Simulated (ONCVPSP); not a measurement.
ONCVPSP 4.0.1 input (lines: element, Z, core and valence counts, functional; n l f; lmax; l rc ep ncon nbas qcut; lloc lpopt rc5 dvloc0; l nproj debl; icmod fcfact rcfact), PBE, fully relativistic:

```
  Ti 22.00    3    3        4      upf
    1    0    2.00
    2    0    2.00
    2    1    6.00
    3    0    2.00
    3    1    6.00
    3    2    2.00
    3
    0    1.15    0.00    3    6    7.00
    1    1.70    0.00    4    8    6.40
    2    1.25    0.00    4    9    9.00
    3    1.50    0.31    5    8    6.50
    4    3    0.80    0.00
    0    3    2.90
    1    2    3.80
    2    1    3.40
    3    3    1.60
    0    0.00    0.00
```

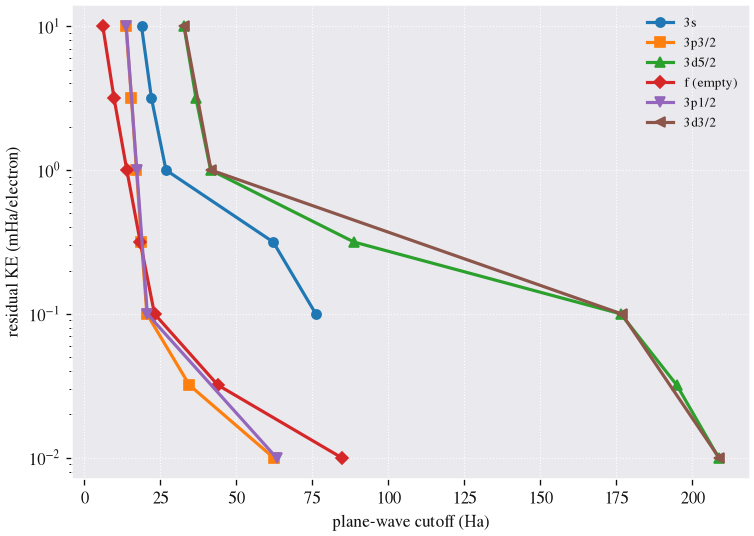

Residual kinetic energy of the pseudo-waves (the first of each channel, and further valence shells) beyond the plane-wave cutoff, as the generator prints it.

Question: Which cutoffs does the potential need for its occupied states?

Answer: 42 Ha for 1 mHa and 177 Ha for 0.1 mHa per electron. The first is set by 3d3/2.

Question: At which cutoff does each wave reach 1 mHa per electron?

Answer: 3d3/2: 42 Ha; 3d5/2: 42 Ha; 3s: 27 Ha; 3p1/2: 17 Ha; 3p3/2: 17 Ha; f (empty): 14 Ha.

The potential isn't sound: its ghost test gives GHOST(-) flagged for f7/2 at -147.6 eV, f5/2 at -139.4 eV; no localised positive-energy state flagged (flags above 300 eV left out).

Cost: the ONCVPSP run behind this took 6.4 s of wall time on one thread (processor not recorded).
